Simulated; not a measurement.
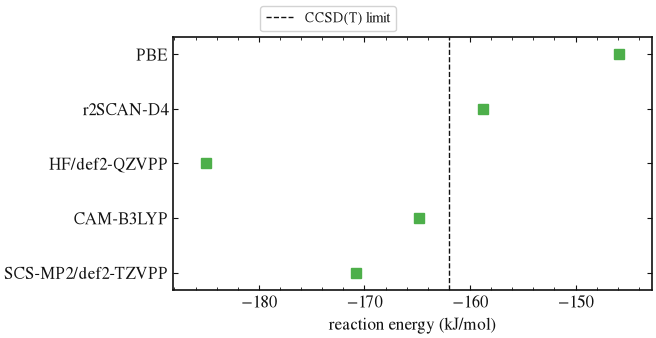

Electronic reaction energy of AlBSi₂H₈O ([AlH2][B]([SiH3])O[SiH3]) + SiH₄S ([SiH3]S) → AlSiH₅S ([AlH2][S][SiH3]) + BSi₂H₇O ([SiH3]BO[SiH3]) (SMILES in brackets) at several levels (functionals in def2-TZVPP unless a basis is named), isolated molecules at PBE0-D4 triple-zeta geometries, minima by their frequencies, no zero-point or thermal terms. The line is frozen-core CCSD(T) at the basis limit (MP2 extrapolated from triple and quadruple zeta, plus CCSD(T) less MP2 in a smaller set). No dispersion term is added to PBE and CAM-B3LYP. The distance of SCS-MP2/def2-TZVPP to the limit includes basis error.

Which level comes closest to the line (CCSD(T) limit), and which misses most?

Closest CAM-B3LYP (−164.8 kJ/mol), against −162.0 kJ/mol; farthest HF/def2-QZVPP (−185.0 kJ/mol).

What do zero-point energy and temperature add?

Zero-point change 5.2 kJ/mol; at 298.15 K and 1 bar the CCSD(T) limit plus thermal terms gives an enthalpy of reaction of −157.1 and a free energy of −159.7 kJ/mol (harmonic PBE0-D4 modes, ideal gas).

Caveats: one conformer of each flexible molecule.
